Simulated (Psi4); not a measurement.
**CHClI (SMILES Cl[CH]I): UMP2/def2-TZVPD (density fitting, core potential, density fitting for correlation, sweep point 4)**

What is the energy change on altering one bond length of CHClI at UMP2/def2-TZVPD (density fitting, core potential, density fitting for correlation, sweep point 4)? 

The results are computed with Psi4 1.11.

### 1 The structure to begin with

CHClI has 4 atoms, charge 0, and is taken as a doublet. SMILES: `Cl[CH]I`. Geometry: relaxed at PBE0-D4/def2-TZVP.

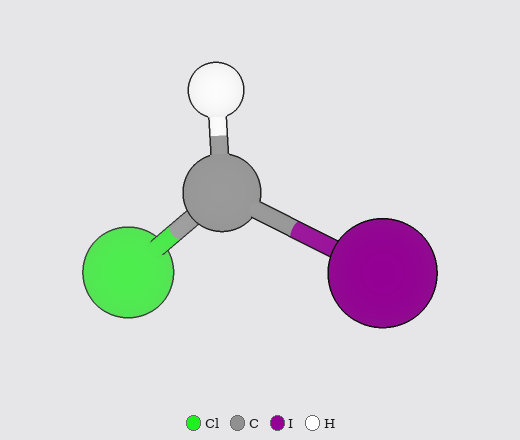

Viewed from a chosen angle; chlorine green, carbon grey, iodine purple, hydrogen white.

### 2 A single-point energy at UMP2/def2-TZVPD (density fitting, core potential, density fitting for correlation, sweep point 4)

The input, job.in:

```
memory 1600 mb

molecule m {
  0 2
  Cl    -1.529900     0.107400    -0.630600
  C      0.011600     0.214700     0.044300
  I      0.942400    -1.424700     0.835400
  H      0.631300     1.042400    -0.269500
  symmetry c1
}

set reference uhf
set puream true
set scf_type df
set num_frozen_docc 10
set maxiter 150

energy("mp2/def2-TZVPD")
```

Run with:

```console
$ psi4 -n 1 job.in job.out
```

job.out:

```text
[...]
    !!!  WARNING: ECP capability is in beta. Please check occupations closely.  !!!
[...]
  Running in c1 symmetry.
[...]
  Nuclear repulsion =  151.461233848312105
[...]
  Multiplicity = 2
[...]
  Nalpha       = 25
  Nbeta        = 24
[...]
    Number of basis functions: 151
[...]
   @DF-UHF iter   1:  -794.23077972223336   -2.30224e+00   5.38138e-03 ADIIS/DIIS
[...]
   @DF-UHF iter  17:  -794.58171482367857   -2.00089e-11   9.28547e-09 DIIS
[...]
   @S^2 Observed:                7.783105832E-01
[...]
    Orbital Energies [Eh]
    ---------------------
    Alpha Occupied:
       1A   -104.862486     2A    -11.347133     3A    -10.590033
       4A     -8.057656     5A     -8.055554     6A     -8.055253
       7A     -7.754089     8A     -5.607732     9A     -5.600017
      10A     -5.599074    11A     -2.305117    12A     -2.300417
      13A     -2.299460    14A     -2.289796    15A     -2.289786
      16A     -1.187022    17A     -0.976306    18A     -0.834484
      19A     -0.638205    20A     -0.577559    21A     -0.563248
      22A     -0.454574    23A     -0.431449    24A     -0.385522
      25A     -0.342229
    Alpha Virtual:
[...]
  @DF-UHF Final Energy:  -794.58171482367857
   => Energetics <=
    Nuclear Repulsion Energy =            151.4612338483121050
    One-Electron Energy =               -1505.9094688155630593
    Two-Electron Energy =                 559.8665201435724157
    Total Energy =                       -794.5817148236785670
  UHF NO Occupations:
  HONO-2 :   23  A 1.9969002
  HONO-1 :   24  A 1.9931818
[...]
 Multipole Moments:
 ------------------------------------------------------------------------------------
     Multipole            Electronic (a.u.)      Nuclear  (a.u.)        Total (a.u.)
 ------------------------------------------------------------------------------------
 L = 1.  Multiply by 2.5417464519 to convert [e a0] to [Debye]
 Dipole X            :         38.9931275          -38.7093532            0.2837743
 Dipole Y            :        -32.1322391           32.3691052            0.2368661
 Dipole Z            :         25.3489069          -25.3938053           -0.0448984
 Magnitude           :                                                    0.3723563
[...]
```

Wall time 4.2 s (1 thread of AMD EPYC 9R45 (Zen 5), shared host); peak memory 0.29 GiB.

### 3 The distorted shape at the same level

The input, input.inp:

```
memory 1.6 GB

molecule molecule1 {
  0 2
  Cl    -1.838178     0.085942    -0.765570
  C      0.011600     0.214700     0.044300
  I      0.942400    -1.424700     0.835400
  H      0.631300     1.042400    -0.269500
  symmetry c1
}

set globals {
  basis           def2-TZVPD
  reference       uhf
  puream          true
  scf_type        df
  num_frozen_docc 10
  maxiter         150
}

e = energy("mp2")
```

Run with:

```console
$ psi4 -i input.inp -o input.out -n 1
```

input.out:

```text
[...]
    !!!  WARNING: ECP capability is in beta. Please check occupations closely.  !!!
[...]
  Running in c1 symmetry.
[...]
  Nuclear repulsion =  140.057097424573698
[...]
  Multiplicity = 2
[...]
  Nalpha       = 25
  Nbeta        = 24
[...]
    Number of basis functions: 151
[...]
   @DF-UHF iter   1:  -794.24283906971948   -2.87659e+00   5.05852e-03 DIIS/ADIIS
[...]
   @DF-UHF iter  22:  -794.55105247967799   -1.63709e-11   8.83284e-09 DIIS
[...]
   @S^2 Observed:                8.077808016E-01
[...]
    Orbital Energies [Eh]
    ---------------------
    Alpha Occupied:
       1A   -104.850400     2A    -11.380031     3A    -10.574285
       4A     -8.040870     5A     -8.039824     6A     -8.036903
       7A     -7.768324     8A     -5.622250     9A     -5.614013
      10A     -5.613115    11A     -2.319610    12A     -2.314684
      13A     -2.313839    14A     -2.303578    15A     -2.303571
      16A     -1.099192    17A     -0.997069    18A     -0.845382
      19A     -0.603322    20A     -0.535125    21A     -0.520755
      22A     -0.457415    23A     -0.446558    24A     -0.392933
      25A     -0.363541
    Alpha Virtual:
[...]
  @DF-UHF Final Energy:  -794.55105247967799
   => Energetics <=
    Nuclear Repulsion Energy =            140.0570974245736977
    One-Electron Energy =               -1483.1248903725827404
    Two-Electron Energy =                 548.5167404683311361
    Total Energy =                       -794.5510524796779919
  UHF NO Occupations:
  HONO-2 :   23  A 1.9942973
  HONO-1 :   24  A 1.9816366
[...]
 Multipole Moments:
 ------------------------------------------------------------------------------------
     Multipole            Electronic (a.u.)      Nuclear  (a.u.)        Total (a.u.)
 ------------------------------------------------------------------------------------
 L = 1.  Multiply by 2.5417464519 to convert [e a0] to [Debye]
 Dipole X            :         43.6386396          -42.9049965            0.7336431
 Dipole Y            :        -31.9754351           32.0770632            0.1016281
 Dipole Z            :         27.4169213          -27.2307381            0.1861831
 Magnitude           :                                                    0.7636914
[...]
```

Run time: 4.8 s. Hardware: 1 thread of AMD EPYC 9R45 (Zen 5), shared host; peak memory 0.3 GiB.

### 4 Summary of results

At UMP2/def2-TZVPD (density fitting, core potential, density fitting for correlation, sweep point 4), 10 core orbitals frozen:

| quantity | value |
| --- | --- |
| first shape: total energy | -795.40634 Eh |
| first shape: HOMO energy (Hartree–Fock orbitals) (highest over α and β) | -9.31 eV |
| first shape: LUMO energy (Hartree–Fock orbitals) (lowest over α and β) | 1.02 eV |
| first shape: correlation energy (10 core orbitals frozen) | -824.6 mEh |
| first shape: ⟨S²⟩ of the reference determinant | 0.778 |
| distorted shape: total energy | -795.37327 Eh |
| distorted shape: HOMO energy (Hartree–Fock orbitals) (highest over α and β) | -9.89 eV |
| distorted shape: LUMO energy (Hartree–Fock orbitals) (lowest over α and β) | 0.59 eV |
| distorted shape: correlation energy (10 core orbitals frozen) | -822.2 mEh |
| distorted shape: ⟨S²⟩ of the reference determinant | 0.808 |
| energy change with the Cl1–C2 bond stretched from 1.686 to 2.023 Å | 0.900 eV |

What this shows: With the Cl1–C2 bond stretched from 1.686 to 2.023 Å the energy rises by 0.90 eV (20.8 kcal/mol). The first shape isn't relaxed at this level, so the change isn't measured from a minimum.
